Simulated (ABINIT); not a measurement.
# Sn2TeSe (P4mm): from the cell to the phonon bands

How does Sn2TeSe (P4mm) vibrate, and is this structure a minimum?

Calculated with ABINIT 10.8.3; DFT LDA, scalar-relativistic, plane waves, HGH norm-conserving pseudopotentials.

The structure was built from a prototype and need not be the compound's stable phase.

## 1. The structure

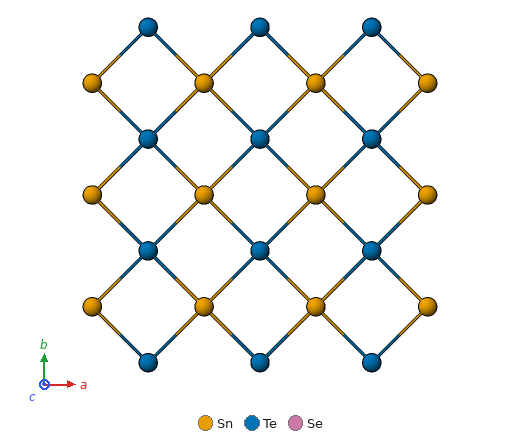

The starting structure, seen from above (tin orange, tellurium blue, selenium pink). 3×3×1 cells are drawn. Se lies hidden behind other atoms in this view. Some periodic images of atoms are drawn too.

## 2. A probe with smearing

A first run with smearing and empty bands tells whether the crystal has a gap, which decides between fixed occupations and smearing later on.

probe.abi reads:

```
# ground state
tolvrs 1.0d-08
prtden 1
prtwf 1
prtpot 1

# basis, mesh and filling
ecut 20.0
ixc 7
ngkpt 4 4 2
nshiftk 1
shiftk 0.0 0.0 0.0
istwfk *1
occopt 7
tsmear 0.005
nband 17
nstep 100
diemac 9.0
prtebands 0
prtgsr 0
useylm 1

# cell and atoms
acell 3*1.0 Angstrom
rprim 
    4.39773 0.0 0.0
    0.0 4.39773 0.0
    0.0 0.0 11.27898
ntypat 3
znucl 50 52 34
natom 4
typat 1 1 2 3
xred 
    0.5 0.0 0.3722291100
    0.0 0.5 0.6277708900
    0.5 0.0 0.6160394900
    0.0 0.5 0.3839605100
pp_dirpath "./pseudo"
pseudos "Sn.hgh, Te.hgh, Se.hgh"
```

Run with:

```sh
OMP_NUM_THREADS=1 mpirun -n 4 abinit probe.abi > probe.log
```

Numbers of over 12 decimals in the logs are rounded to 6 here.

probe.abo, the main output file:

```text
[banners, grids, parts of the stress and lines that vanish by symmetry left out]
- input  file    -> probe.abi
- output file    -> probe.abo
- root for input  files -> probei
[...]
Symmetries : space group P4 m m (# 99); Bravais tP (primitive tetrag.)
[...]
mpw =        6322          nfft =      116640          nkpt =          12
[...]
== DATASET  1 ==================================================================
[...]
cutoff_energies: {ecut:  20.0, pawecutdg:  -1.0, }
[...]
Exchange-correlation functional for the present dataset will be:
  LDA: Perdew-Wang 92 LSD fit to Ceperley-Alder data - ixc=7
[...]
ETOT  1  -24.852029322049    -2.485E+01 1.690E-02 3.475E+02
 ETOT  2  -24.891048652659    -3.902E-02 5.848E-03 1.430E+02
 ETOT  3  -24.899001472191    -7.953E-03 5.720E-04 4.515E+01
 ETOT  4  -24.900194484383    -1.193E-03 7.434E-04 1.431E+01
 ETOT  5  -24.900358996380    -1.645E-04 4.701E-04 2.304E+00
[...]
ETOT 13  -24.900387917893    -6.246E-12 4.760E-05 1.405E-08
 ETOT 14  -24.900387917895    -1.851E-12 4.133E-05 6.123E-10
 At SCF step   14       vres2   =  6.12E-10 < tolvrs=  1.00E-08 =>converged.
[...]
sigma(1 1)=  4.72645916E-05  sigma(3 2)=  0.00000000E+00
  sigma(2 2)=  4.72645916E-05  sigma(3 1)=  0.00000000E+00
  sigma(3 3)=  1.18806290E-05  sigma(2 1)=  0.00000000E+00
[...]
convergence: {deltae: -1.851E-12, res2:  6.123E-10, residm:  4.133E-05, diffor: null, }
etotal    :  -2.49003879E+01
[...]
sigma(1 1)=  4.72645916E-05  sigma(3 2)=  0.00000000E+00
  sigma(2 2)=  4.72645916E-05  sigma(3 1)=  0.00000000E+00
  sigma(3 3)=  1.18806290E-05  sigma(2 1)=  0.00000000E+00
[...]
- sigma(1 1)=  1.39057229E+00  sigma(3 2)=  0.00000000E+00
- sigma(2 2)=  1.39057229E+00  sigma(3 1)=  0.00000000E+00
- sigma(3 3)=  3.49540173E-01  sigma(2 1)=  0.00000000E+00
[...]
fcart     -0.0000000000E+00 -0.0000000000E+00 -8.8236766438E-03
           strten      4.7264591615E-05  4.7264591615E-05  1.1880628985E-05
================================================================================

[key lines of the parts left out:]
pressure_GPa:  -1.0436E+00
```

Run time: 13 s. Hardware: 4 MPI ranks of Arm Neoverse V2, shared host; 52 s of CPU time.

Numbers from this step:

```yaml
volume_per_atom: 54.53 Å³
pressure: -1.044 GPa
gap_on_the_k_mesh: 1.416 eV
```

A gap of 1.4 eV opens on this mesh, so the crystal is taken as an insulator; the printed pressure holds the stress of the finite basis too.

## 3. Rough relaxation

The typed start is rough, so a first relaxation with smearing and loose thresholds takes it towards rest cheaply.

prerelax.abi reads:

```
# relaxation
ionmov 2
optcell 2
dilatmx 1.15
chkdilatmx 0
ntime 40
tolmxf 3.0d-04
tolvrs 1.0d-10
prtwf 0
prtden 0
chksymtnons 0

# basis, mesh and filling
ecut 21.0
ecutsm 3.0
ixc 7
ngkpt 4 4 2
nshiftk 1
shiftk 0.0 0.0 0.0
istwfk *1
occopt 7
tsmear 0.005
nband 17
nstep 100
diemac 9.0
prtebands 0
prtgsr 0
useylm 1

# cell and atoms
acell 3*1.0 Angstrom
rprim 
    4.39773 0.0 0.0
    0.0 4.39773 0.0
    0.0 0.0 11.27898
ntypat 3
znucl 50 52 34
natom 4
typat 1 1 2 3
xred 
    0.5 0.0 0.3722291100
    0.0 0.5 0.6277708900
    0.5 0.0 0.6160394900
    0.0 0.5 0.3839605100
pp_dirpath "./pseudo"
pseudos "Sn.hgh, Te.hgh, Se.hgh"
```

Run with:

```sh
OMP_NUM_THREADS=1 mpirun -n 4 abinit prerelax.abi > prerelax.log
```

prerelax.abo, the main output file:

```text
[banners, grids, parts of the stress and lines that vanish by symmetry left out]
- input  file    -> prerelax.abi
- output file    -> prerelax.abo
- root for input  files -> prerelaxi
[...]
Symmetries : space group P4 m m (# 99); Bravais tP (primitive tetrag.)
[...]
mpw =       10352          nfft =      172800          nkpt =          12
[...]
== DATASET  1 ==================================================================
[...]
cutoff_energies: {ecut:  21.0, pawecutdg:  -1.0, }
[...]
Exchange-correlation functional for the present dataset will be:
  LDA: Perdew-Wang 92 LSD fit to Ceperley-Alder data - ixc=7
[...]
ETOT  1  -24.850048811235    -2.485E+01 1.619E-02 5.493E+02
 ETOT  2  -24.888657839348    -3.861E-02 3.914E-03 2.455E+02
 ETOT  3  -24.898723792016    -1.007E-02 1.474E-03 6.544E+01
 ETOT  4  -24.899835653640    -1.112E-03 9.976E-04 2.195E+01
[...]
ETOT 13  -24.905520336159     6.786E-13 1.532E-08 3.692E-11
 At SCF step   13       vres2   =  3.69E-11 < tolvrs=  1.00E-10 =>converged.
[...]
sigma(1 1)= -7.11140963E-07  sigma(3 2)=  0.00000000E+00
  sigma(2 2)= -7.11140963E-07  sigma(3 1)=  0.00000000E+00
  sigma(3 3)=  2.15065905E-07  sigma(2 1)=  0.00000000E+00
[...]
convergence: {deltae:  6.786E-13, res2:  3.692E-11, residm:  1.532E-08, diffor: null, }
etotal    :  -2.49055203E+01
[...]
At Broyd/MD step  11, gradients are converged :
[...]
sigma(1 1)= -7.11140963E-07  sigma(3 2)=  0.00000000E+00
  sigma(2 2)= -7.11140963E-07  sigma(3 1)=  0.00000000E+00
  sigma(3 3)=  2.15065905E-07  sigma(2 1)=  0.00000000E+00
[...]
- sigma(1 1)= -2.09224895E-02  sigma(3 2)=  0.00000000E+00
- sigma(2 2)= -2.09224895E-02  sigma(3 1)=  0.00000000E+00
- sigma(3 3)=  6.32745738E-03  sigma(2 1)=  0.00000000E+00
[...]
fcart     -0.0000000000E+00 -0.0000000000E+00  1.6302092486E-04
           strten     -7.1114096276E-07 -7.1114096276E-07  2.1506590508E-07
================================================================================

[key lines of the parts left out:]
pressure_GPa:   1.1839E-02
Total energy (etotal) [Ha]= -2.49055203361586E+01
```

It took 3.8 min on 4 MPI ranks; 15 min of CPU time.

Relaxation path:

```tsv
step	energy less that of the first step (eV)	largest force (eV/Å)	volume (Å³)
1	0.0000	0.7449	218.14
2	-0.0182	0.6851	217.59
3	-0.0921	0.2627	212.70
4	-0.0939	0.2621	212.43
5	-0.1161	0.1759	206.91
6	-0.1178	0.1784	206.99
7	-0.1412	0.2822	208.65
8	-0.1456	0.1996	209.30
9	-0.1482	0.0938	209.64
10	-0.1485	0.0795	209.50
11	-0.1492	0.0084	209.23
```

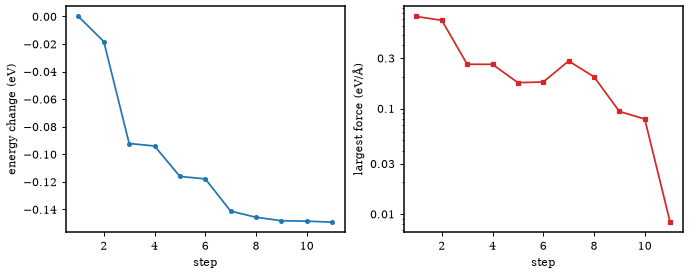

Energy and largest force along the relaxation.

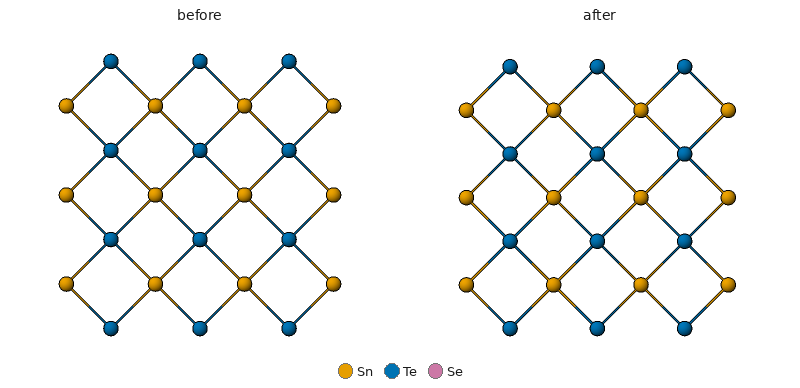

Before and after, at one scale.

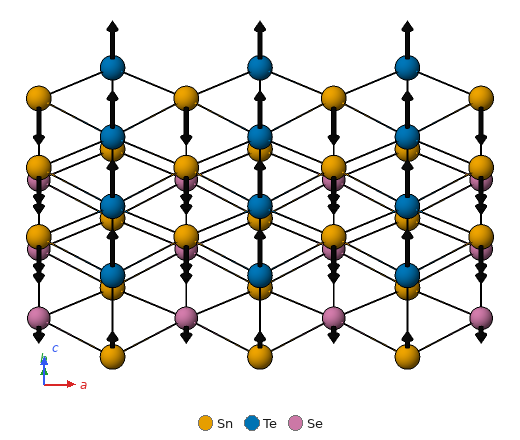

Displacements in the relaxation, exaggerated, measured against the changing cell; the longest in the cell stands for 0.22 Å. 3×3×1 cells are drawn. Some periodic images of atoms are drawn too.

```tsv
conventional cell, symmetrised	before	after	change
a (Å)	4.398	4.311	-2.0 %
b (Å)	4.398	4.311	-2.0 %
```

The atoms that moved most (Å, along periodic axes as changes of fractional coordinates times the final cell, across vacuum about the mean position):

```tsv
atom	dx	dy	dz	length
Sn2	0.000	0.000	-0.219	0.219
Te3	0.000	0.000	0.217	0.217
Sn1	0.000	0.000	0.099	0.099
Se4	0.000	0.000	-0.097	0.097
```

The relaxed structure:

```xyz
4
Lattice="4.3111 0.0000 0.0000 0.0000 4.3111 0.0000 0.0000 0.0000 11.2576" Properties=species:S:1:pos:R:3
Sn    2.1555    0.0000    4.2866
Sn    0.0000    2.1555    6.8508
Te    2.1555    0.0000    7.1550
Se    0.0000    2.1555    4.2228
```

Numbers from this step:

- volume per atom: 52.31 Å³
- pressure: 0.01184 GPa
- gap on the k-mesh: 1.297 eV

The volume changes by -4.1 % in this run and stands -4.1 % from the first cell.

## 4. Relaxing the cell and atoms

The harmonic expansion needs vanishing forces, and a free crystal bears no stress, so cell and atoms are brought to rest. Stress is more sensitive to the basis than forces are: the last 3 Ha under the cutoff are smoothed with ecutsm, and the cutoff is raised above that of the later runs.

relax.abi reads:

```
# relaxation
ionmov 2
optcell 2
dilatmx 1.08
ntime 40
tolmxf 1.0d-05
tolvrs 1.0d-14
prtwf 0
prtden 0
chksymtnons 0

# basis, mesh and filling
ecut 26.0
ecutsm 3.0
ixc 7
ngkpt 6 6 2
nshiftk 1
shiftk 0.0 0.0 0.0
istwfk *1
occopt 1
nband 10
nstep 100
diemac 9.0
prtebands 0
prtgsr 0
useylm 1

# cell and atoms
acell 3*1.0 Angstrom
rprim 
    4.31106369 0.0 0.0
    0.0 4.31106369 0.0
    0.0 0.0 11.2575994
ntypat 3
znucl 50 52 34
natom 4
typat 1 1 2 3
xred 
    0.5 0.0 0.3807731525
    0.0 0.5 0.6085493531
    0.5 0.0 0.6355692010
    0.0 0.5 0.3751082934
pp_dirpath "./pseudo"
pseudos "Sn.hgh, Te.hgh, Se.hgh"
```

Run with:

```sh
OMP_NUM_THREADS=1 mpirun -n 4 abinit relax.abi > relax.log
```

relax.abo, the main output file:

```text
[banners, grids, parts of the stress and lines that vanish by symmetry left out]
- input  file    -> relax.abi
- output file    -> relax.abo
- root for input  files -> relaxi
[...]
Symmetries : space group P4 m m (# 99); Bravais tP (primitive tetrag.)
[...]
mpw =       11312          nfft =      218700          nkpt =          20
[...]
== DATASET  1 ==================================================================
[...]
cutoff_energies: {ecut:  26.0, pawecutdg:  -1.0, }
[...]
Exchange-correlation functional for the present dataset will be:
  LDA: Perdew-Wang 92 LSD fit to Ceperley-Alder data - ixc=7
[...]
ETOT  1  -24.827918131368    -2.483E+01 2.922E-02 4.160E+02
 ETOT  2  -24.899000191434    -7.108E-02 1.027E-02 2.469E+02
 ETOT  3  -24.905185329309    -6.185E-03 8.345E-04 6.823E+01
 ETOT  4  -24.905907211974    -7.219E-04 8.765E-05 2.780E+01
 ETOT  5  -24.906088747325    -1.815E-04 8.515E-06 5.484E+00
[...]
At SCF step   19       vres2   =  5.43E-15 < tolvrs=  1.00E-14 =>converged.
[...]
sigma(1 1)= -5.14542760E-06  sigma(3 2)=  0.00000000E+00
  sigma(2 2)= -5.14542760E-06  sigma(3 1)=  0.00000000E+00
  sigma(3 3)= -1.24316913E-05  sigma(2 1)=  0.00000000E+00
[...]
convergence: {deltae: -2.423E-12, res2:  5.428E-15, residm:  2.911E-17, diffor: null, }
etotal    :  -2.49061414E+01
[...]
ETOT  1  -24.906127717309    -2.491E+01 4.414E-08 1.682E+00
[...]
At SCF step   16       vres2   =  3.40E-15 < tolvrs=  1.00E-14 =>converged.
[...]
sigma(1 1)= -4.48634632E-06  sigma(3 2)=  0.00000000E+00
  sigma(2 2)= -4.48634632E-06  sigma(3 1)=  0.00000000E+00
  sigma(3 3)= -1.02567165E-05  sigma(2 1)=  0.00000000E+00
[...]
convergence: {deltae:  1.116E-12, res2:  3.401E-15, residm:  1.048E-19, diffor: null, }
etotal    :  -2.49061637E+01
[...]
ETOT  1  -24.905299104281    -2.491E+01 1.040E-06 4.303E+01
[...]
At SCF step   18       vres2   =  5.16E-15 < tolvrs=  1.00E-14 =>converged.
[...]
sigma(1 1)= -1.15256448E-06  sigma(3 2)=  0.00000000E+00
  sigma(2 2)= -1.15256448E-06  sigma(3 1)=  0.00000000E+00
  sigma(3 3)=  1.33968481E-07  sigma(2 1)=  0.00000000E+00
[...]
convergence: {deltae:  3.944E-13, res2:  5.165E-15, residm:  4.427E-20, diffor: null, }
etotal    :  -2.49062151E+01
[...]
ETOT  1  -24.906213319910    -2.491E+01 2.142E-09 9.968E-02
[...]
At SCF step   17       vres2   =  4.36E-16 < tolvrs=  1.00E-14 =>converged.
[...]
sigma(1 1)= -9.65330846E-07  sigma(3 2)=  0.00000000E+00
  sigma(2 2)= -9.65330846E-07  sigma(3 1)=  0.00000000E+00
  sigma(3 3)=  4.59339386E-07  sigma(2 1)=  0.00000000E+00
[...]
convergence: {deltae: -2.693E-12, res2:  4.359E-16, residm:  1.920E-20, diffor: null, }
etotal    :  -2.49062153E+01
[...]
ETOT  1  -24.906211503130    -2.491E+01 4.280E-09 2.172E-01
[...]
sigma(1 1)= -6.53655269E-07  sigma(3 2)=  0.00000000E+00
  sigma(2 2)= -6.53655269E-07  sigma(3 1)=  0.00000000E+00
[...]
convergence: {deltae:  8.633E-13, res2:  1.517E-15, residm:  3.157E-21, diffor: null, }
etotal    :  -2.49062156E+01
[...]
ETOT  1  -24.906208156004    -2.491E+01 2.003E-09 4.351E-01
[...]
convergence: {deltae: -1.524E-12, res2:  2.703E-15, residm:  7.685E-20, diffor: null, }
etotal    :  -2.49062160E+01
[...]
ETOT  1  -24.906213275543    -2.491E+01 3.442E-09 1.779E-01
[...]
convergence: {deltae:  5.471E-13, res2:  1.562E-15, residm:  8.512E-20, diffor: null, }
etotal    :  -2.49062163E+01
[...]
ETOT  1  -24.906216311478    -2.491E+01 1.971E-08 2.852E-03
[...]
convergence: {deltae: -1.446E-12, res2:  1.295E-15, residm:  8.330E-20, diffor: null, }
etotal    :  -2.49062164E+01
[...]
ETOT  1  -24.906216131765    -2.491E+01 4.825E-03 1.480E-02
[...]
convergence: {deltae: -2.998E-12, res2:  6.710E-15, residm:  3.479E-18, diffor: null, }
etotal    :  -2.49062165E+01
[...]
ETOT  1  -24.906215887359    -2.491E+01 7.116E-06 2.828E-02
[...]
convergence: {deltae:  1.023E-12, res2:  3.272E-15, residm:  1.657E-19, diffor: null, }
etotal    :  -2.49062165E+01
[...]
ETOT  1  -24.906214772448    -2.491E+01 4.709E-03 8.026E-02
[...]
convergence: {deltae:  2.380E-12, res2:  6.849E-16, residm:  2.350E-21, diffor: null, }
etotal    :  -2.49062166E+01
[...]
ETOT  1  -24.906214359076    -2.491E+01 5.522E-09 9.668E-02
[...]
convergence: {deltae:  1.812E-12, res2:  9.718E-15, residm:  3.708E-20, diffor: null, }
etotal    :  -2.49062167E+01
[...]
ETOT  1  -24.906216265847    -2.491E+01 2.617E-09 1.748E-02
[...]
convergence: {deltae:  2.046E-12, res2:  7.346E-15, residm:  1.998E-19, diffor: null, }
etotal    :  -2.49062168E+01
[...]
ETOT  1  -24.906216737159    -2.491E+01 1.054E-09 5.598E-03
[...]
convergence: {deltae: -3.492E-12, res2:  6.060E-15, residm:  2.304E-19, diffor: null, }
etotal    :  -2.49062168E+01
[...]
ETOT  1  -24.906216752411    -2.491E+01 1.247E-09 3.771E-03
[...]
At SCF step   13       vres2   =  5.65E-15 < tolvrs=  1.00E-14 =>converged.
[...]
sigma(2 2)=  1.37475883E-08  sigma(3 1)=  0.00000000E+00
  sigma(3 3)=  6.07897032E-08  sigma(2 1)=  0.00000000E+00
[...]
convergence: {deltae:  2.444E-12, res2:  5.654E-15, residm:  1.416E-19, diffor: null, }
etotal    :  -2.49062168E+01
[...]
ETOT  1  -24.906216830152    -2.491E+01 5.711E-11 2.207E-04
[...]
ETOT 11  -24.906216835771     7.461E-14 1.110E-18 1.927E-13
 ETOT 12  -24.906216835770     1.020E-12 7.473E-20 8.413E-15
 At SCF step   12       vres2   =  8.41E-15 < tolvrs=  1.00E-14 =>converged.
[...]
sigma(1 1)=  1.85152932E-08  sigma(3 2)=  0.00000000E+00
  sigma(2 2)=  1.85152932E-08  sigma(3 1)=  0.00000000E+00
  sigma(3 3)=  6.59928576E-08  sigma(2 1)=  0.00000000E+00
[...]
convergence: {deltae:  1.020E-12, res2:  8.413E-15, residm:  7.473E-20, diffor: null, }
etotal    :  -2.49062168E+01
[...]
At Broyd/MD step  16, gradients are converged :
[...]
sigma(1 1)=  1.85152932E-08  sigma(3 2)=  0.00000000E+00
  sigma(2 2)=  1.85152932E-08  sigma(3 1)=  0.00000000E+00
  sigma(3 3)=  6.59928576E-08  sigma(2 1)=  0.00000000E+00
[...]
- sigma(1 1)=  5.44738734E-04  sigma(3 2)=  0.00000000E+00
- sigma(2 2)=  5.44738734E-04  sigma(3 1)=  0.00000000E+00
- sigma(3 3)=  1.94157690E-03  sigma(2 1)=  0.00000000E+00
[...]
fcart     -0.0000000000E+00 -0.0000000000E+00  4.5450000518E-06
           strten      1.8515293249E-08  1.8515293249E-08  6.5992857584E-08
================================================================================

[key lines of the parts left out:]
pressure_GPa:  -1.0104E-03
Total energy (etotal) [Ha]= -2.49062168357699E+01
```

It took 7 min on 4 MPI ranks.

Step by step:

```tsv
step	energy less that of the first step (eV)	largest force (eV/Å)	volume (Å³)
1	0.0000	0.1401	209.23
2	-0.0006	0.1169	209.37
3	-0.0020	0.0068	210.09
4	-0.0020	0.0078	210.13
5	-0.0020	0.0081	210.18
6	-0.0020	0.0097	210.26
7	-0.0020	0.0075	210.31
8	-0.0020	0.0040	210.32
9	-0.0020	0.0045	210.31
10	-0.0020	0.0050	210.29
11	-0.0020	0.0060	210.27
12	-0.0020	0.0055	210.25
13	-0.0021	0.0031	210.25
14	-0.0021	0.0013	210.26
15	-0.0021	0.0005	210.27
16	-0.0021	0.0003	210.27
```

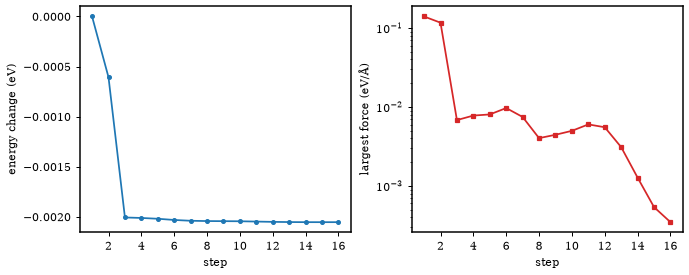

Energy and largest force along the relaxation.

```tsv
conventional cell, symmetrised	before	after	change
a (Å)	4.311	4.318	+0.2 %
b (Å)	4.311	4.318	+0.2 %
```

The atoms that moved most (Å, along periodic axes as changes of fractional coordinates times the final cell, across vacuum about the mean position):

```tsv
atom	dx	dy	dz	length
Sn2	0.000	0.000	0.014	0.014
Se4	0.000	0.000	-0.009	0.009
Sn1	0.000	0.000	-0.008	0.008
```

Final coordinates:

```xyz
4
Lattice="4.3176 0.0000 0.0000 0.0000 4.3176 0.0000 0.0000 0.0000 11.2796" Properties=species:S:1:pos:R:3
Sn    2.1588    0.0000    4.2900
Sn    0.0000    2.1588    6.8758
Te    2.1588    0.0000    7.1684
Se    0.0000    2.1588    4.2251
```

Read from the output:

```
volume per atom : 52.57 Å³
pressure        : -0.001010 GPa
```

The volume changes by +0.5 % in this run and stands -3.6 % from the first cell.

[end of part 1 of 4]

[Host names and launcher messages were left out of these logs when they were recorded.]

[Logs are printed without paths, hosts, clocks, repeated set-up lines and the standing remarks that a program may print on its own settings, such as how far it seeks lower states.]

[Hosts, paths, dates, database ids (printed as entryN), source tags and the programs' standing remarks are cut or masked in the printed files.]
